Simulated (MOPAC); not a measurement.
# PM6-D3 run of CH3O3Re (SMILES [CH3][Re](=[O])(=[O])=[O])

What is the adiabatic ionisation energy of CH3O3Re at PM6-D3? 

The results are computed with MOPAC 23.2.5.

2 further runs of the same task are left out: 2 set aside as unsound or not needed.

## Step 1: The molecule

CH3O3Re: 8 atoms, total charge 0, spin state singlet. As SMILES, `[CH3][Re](=[O])(=[O])=[O]`. All atoms were displaced at random from a relaxed shape. The run starts from this shape.

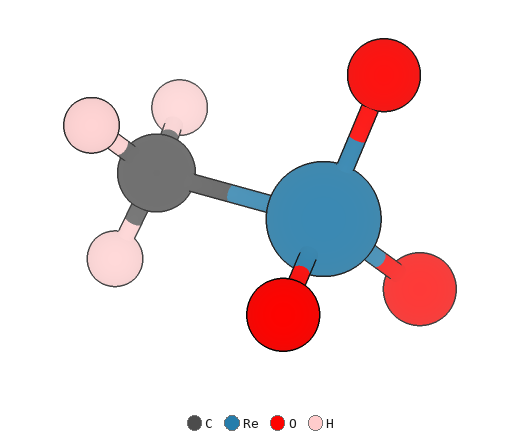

The structure, seen from a chosen angle (carbon dark grey, rhenium blue, oxygen red, hydrogen pink).

## Step 2: A geometry optimisation at PM6-D3

Input file job.mop:

```
PM6-D3 GRADIENTS DISP GNORM=0.05 PRECISE CYCLES=300 AUX(PRECISION=6) T=10M THREADS=1
CH3O3Re, PM6-D3
[CH3][Re](=[O])(=[O])=[O]
C     -0.855962    -0.064237     0.648341
Re     0.803659     0.099548    -0.582975
O      2.007167    -0.882518     0.072388
O      0.270531    -0.459196    -2.137937
O      1.215471     1.718162    -0.608365
H     -1.171714    -1.155883     0.696015
H     -0.583249     0.248062     1.644588
H     -1.674799     0.528113     0.263116
```

Run with:

```
$ mopac job.mop
```

job.out (excerpt; [...] marks lines left out):

```text
MOPAC v23.2.5
PM6-D3 CALCULATION RESULTS
[...]
 *  GNORM      - EXIT WHEN GRADIENT NORM DROPS BELOW 0.050
[...]
           Empirical Formula: C H3 O3 Re  =     8 atoms
      MOLECULAR POINT GROUP   :   C1
[...]
 CYCLE:     1 TIME:   0.008 TIME LEFT: 10.00M  GRAD.:    84.918 HEAT: -30.28771
[...]
 CYCLE:    24 TIME:   0.000 TIME LEFT: 10.00M  GRAD.:     0.041 HEAT: -32.83320
[...]
     SCF FIELD WAS ACHIEVED
[...]
                              SUM =        -32.83320 KCAL/MOL = FINAL HEAT OF FORMATION
          TOTAL ENERGY            =      -1224.53041 EV
          ELECTRONIC ENERGY       =      -3441.44255 EV
          CORE-CORE REPULSION     =       2216.91214 EV
          COSMO AREA              =        114.65 SQUARE ANGSTROMS
          COSMO VOLUME            =        104.21 CUBIC ANGSTROMS
          GRADIENT NORM           =          0.04060          =       0.01435 PER ATOM
          IONIZATION POTENTIAL    =         11.315126 EV
          HOMO LUMO ENERGIES (EV) =        -11.315 -0.345
          NO. OF FILLED LEVELS    =         16
          MOLECULAR WEIGHT        =        249.2399         POINT GROUP:  C3v
[...]
                             CARTESIAN COORDINATES
   1    C       -0.813883310    -0.074264476     0.628262428
   2   Re        0.799029517     0.093471617    -0.598238048
   3    O        1.996280904    -0.890985798     0.089257680
   4    O        0.275268034    -0.455871113    -2.114522241
   5    O        1.205672062     1.739617464    -0.590991115
   6    H       -1.177629990    -1.112245008     0.709557858
   7    H       -0.598920069     0.258089646     1.657668077
   8    H       -1.672005847     0.526661565     0.283540728
           Empirical Formula: C H3 O3 Re  =     8 atoms
      MOLECULAR POINT GROUP   :   C3v
[...]
              NET ATOMIC CHARGES AND DIPOLE CONTRIBUTIONS
  ATOM NO.   TYPE          CHARGE      No. of ELECS.   s-Pop       p-Pop       d-Pop
    1          C          -0.799465        4.7995     1.12171     3.67776
    2         Re           2.310573        4.6894     0.59862     1.20759     2.88322
    3          O          -0.694314        6.6943     1.72486     4.96945
    4          O          -0.694286        6.6943     1.72486     4.96942
    5          O          -0.694301        6.6943     1.72486     4.96944
    6          H           0.190602        0.8094     0.80940
    7          H           0.190592        0.8094     0.80941
    8          H           0.190600        0.8094     0.80940
 DIPOLE           X         Y         Z       TOTAL
 POINT-CHG.    -2.760    -0.287     2.100     3.480
 HYBRID        -0.272    -0.028     0.207     0.343
 SUM           -3.032    -0.315     2.307     3.823
[...]
 * JOB ENDED NORMALLY *
[...]
```

Run time: 0.14 s. Hardware: 1 thread of Arm Neoverse N1, shared host.

The path in brief:

```tsv
step	energy from the first frame kept (eV)	largest force (eV/Å)
0	0.0000	2.4025
1	-0.0095	3.3330
2	-0.0217	1.9310
3	-0.0325	1.7581
4	-0.0775	1.2596
5	-0.0891	0.8755
6	-0.1081	0.4218
7	-0.1094	0.1625
8	-0.1099	0.0641
9	-0.1101	0.0401
10	-0.1102	0.0336
11	-0.1103	0.0188
12	-0.1103	0.0144
13	-0.1103	0.0106
14	-0.1104	0.0081
15	-0.1104	0.0047
16	-0.1104	0.0048
17	-0.1104	0.0043
18	-0.1104	0.0039
19	-0.1104	0.0035
20	-0.1104	0.0019
21	-0.1104	0.0013
22	-0.1104	0.0010
23	-0.1104	0.0011
```

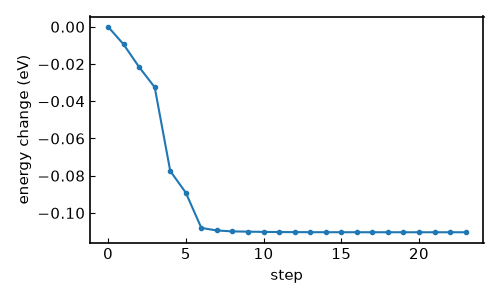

Energy along the run.

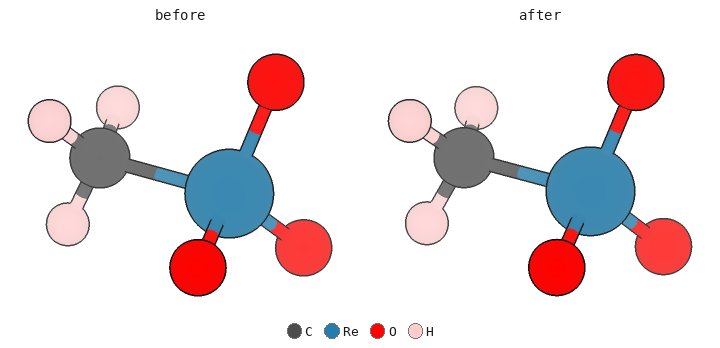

Before and after, at one scale.

After the run. Bond lengths: C1–Re2 2.033 Å, Re2–O3 1.696 Å, Re2–O4 1.696 Å, Re2–O5 1.696 Å, C1–H6 1.103 Å, C1–H7 1.103 Å, C1–H8 1.103 Å. Some angles: C1–Re2–O3 105.5°, C1–Re2–O4 105.5°, C1–Re2–O5 105.5°, O3–Re2–O4 113.1°, O3–Re2–O5 113.1°, O4–Re2–O5 113.1°, Re2–C1–H6 112.6°, Re2–C1–H7 112.6°, Re2–C1–H8 112.6°, H6–C1–H7 106.2°.

## Step 3: The doublet cation: a structure relaxation at PM6-D3

Input file mol.mop:

```
CYCLES=300 DOUBLET CHARGE=1 DISP GNORM=0.05 PM6-D3 AUX(PRECISION=6) T=10M THREADS=1
CH3O3Re charge 1

C     -0.813883 1    -0.074264 1     0.628262 1
Re     0.799030 1     0.093472 1    -0.598238 1
O      1.996281 1    -0.890986 1     0.089258 1
O      0.275268 1    -0.455871 1    -2.114522 1
O      1.205672 1     1.739617 1    -0.590991 1
H     -1.177630 1    -1.112245 1     0.709558 1
H     -0.598920 1     0.258090 1     1.657668 1
H     -1.672006 1     0.526662 1     0.283541 1
```

Run with:

```
$ mopac mol.mop
```

mol.out (excerpt; [...] marks lines left out):

```text
MOPAC v23.2.5
PM6-D3 CALCULATION RESULTS
[...]
 *  GNORM      - EXIT WHEN GRADIENT NORM DROPS BELOW 0.050
[...]
           Empirical Formula: C H3 O3 Re  =     8 atoms
      MOLECULAR POINT GROUP   :   C3v
[...]
 CYCLE:     1 TIME:   0.008 TIME LEFT: 10.00M  GRAD.:   147.828 HEAT:  238.8991
[...]
 CYCLE:    41 TIME:   0.000 TIME LEFT: 10.00M  GRAD.:     0.030 HEAT:  222.0025
[...]
     SCF FIELD WAS ACHIEVED
[...]
                              SUM =        222.00248 KCAL/MOL = FINAL HEAT OF FORMATION
          TOTAL ENERGY            =      -1213.47420 EV
          ELECTRONIC ENERGY       =      -3411.03585 EV
          CORE-CORE REPULSION     =       2197.56165 EV
          COSMO AREA              =        117.54 SQUARE ANGSTROMS
          COSMO VOLUME            =        108.34 CUBIC ANGSTROMS
          GRADIENT NORM           =          0.02955          =       0.01045 PER ATOM
          IONIZATION POTENTIAL    =         16.447846 EV
          ALPHA SOMO LUMO (EV)    =        -16.448 -8.278
          BETA  SOMO LUMO (EV)    =        -16.525 -9.998
          NO. OF ALPHA ELECTRONS  =         16
          NO. OF BETA  ELECTRONS  =         15
          MOLECULAR WEIGHT        =        249.2399         POINT GROUP:  C1
[...]
              NET ATOMIC CHARGES AND DIPOLE CONTRIBUTIONS
  ATOM NO.   TYPE          CHARGE      No. of ELECS.   s-Pop       p-Pop       d-Pop
    1          C          -0.382115        4.3821     1.19942     3.18270
    2         Re           2.568269        4.4317     0.47201     1.13432     2.82540
    3          O          -0.631438        6.6314     1.72203     4.90941
    4          O          -0.631644        6.6316     1.72182     4.90982
    5          O          -0.631557        6.6316     1.72194     4.90961
    6          H           0.236204        0.7638     0.76380
    7          H           0.235890        0.7641     0.76411
    8          H           0.236391        0.7636     0.76361
 DIPOLE           X         Y         Z       TOTAL
 POINT-CHG.    -5.229    -0.543     3.979     6.593
 HYBRID        -0.438    -0.043     0.317     0.542
 SUM           -5.666    -0.586     4.296     7.135
[...]
                    (S**2)  =    0.755518
[...]
 * JOB ENDED NORMALLY *
[...]
```

Run time: 0.23 s. Hardware: 1 thread of Arm Neoverse N1, shared host.

Step by step:

```tsv
step	energy from the first frame kept (eV)	largest force (eV/Å)
0	0.0000	4.4596
2	-0.6023	3.5800
4	-0.7196	0.4577
6	-0.7269	0.0951
8	-0.7287	0.1364
10	-0.7313	0.0607
12	-0.7324	0.0484
14	-0.7325	0.0377
16	-0.7326	0.0188
18	-0.7326	0.0129
20	-0.7326	0.0078
22	-0.7327	0.0188
24	-0.7327	0.0054
26	-0.7327	0.0028
28	-0.7327	0.0021
30	-0.7327	0.0172
32	-0.7327	0.0056
34	-0.7327	0.0036
36	-0.7327	0.0015
38	-0.7327	0.0028
40	-0.7327	0.0008
```

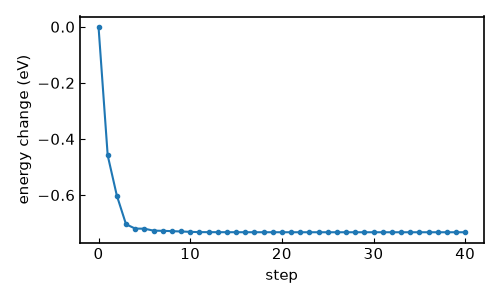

Energy along the run.

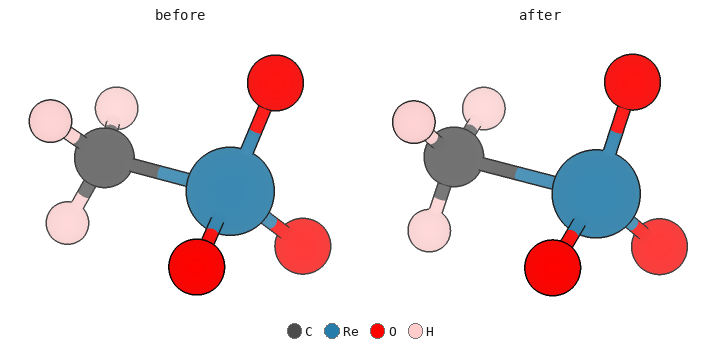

Before and after, at one scale.

After the run. Bond lengths: C1–Re2 2.300 Å, Re2–O3 1.676 Å, Re2–O4 1.676 Å, Re2–O5 1.676 Å, C1–H6 1.110 Å, C1–H7 1.109 Å, C1–H8 1.110 Å. Some angles: C1–Re2–O3 99.9°, C1–Re2–O4 100.9°, C1–Re2–O5 100.3°, O3–Re2–O4 116.8°, O3–Re2–O5 116.8°, O4–Re2–O5 116.8°, Re2–C1–H6 99.6°, Re2–C1–H7 101.4°, Re2–C1–H8 98.2°, H6–C1–H7 116.7°.

## Step 4: Summary of results

At PM6-D3:

| quantity | value |
| --- | --- |
| run 1, PM6-D3: total energy at the end | -45.00066 Eh |
| run 1, PM6-D3: dipole moment | 3.82 D |
| run 1, PM6-D3: HOMO energy | -11.31 eV |
| run 1, PM6-D3: LUMO energy | -0.34 eV |
| run 1, PM6-D3: HOMO–LUMO gap | 10.97 eV |
| run 1, PM6-D3: dispersion energy | -7.62 kJ/mol |
| run 1, PM6-D3: heat of formation | -32.8 kcal/mol |
| doublet cation: total energy at the end | -44.59435 Eh |
| doublet cation: HOMO energy (over α and β) | -16.45 eV |
| doublet cation: LUMO energy (over α and β) | -10.00 eV |
| doublet cation: dispersion energy | -8.14 kJ/mol |
| doublet cation: heat of formation | 222.0 kcal/mol |
| doublet cation: ⟨S²⟩ | 0.756 |
| adiabatic ionisation energy (to the doublet cation, no zero-point term) | 11.051 eV |

**Reading.** The adiabatic ionisation energy (to the doublet cation, no zero-point term) is 11.05 eV (1066 kJ/mol). The optimisation (run 1, PM6-D3) took 23 steps and changed the energy by -0.110 eV. The optimisation (doublet cation) took 40 steps and changed the energy by -0.733 eV.
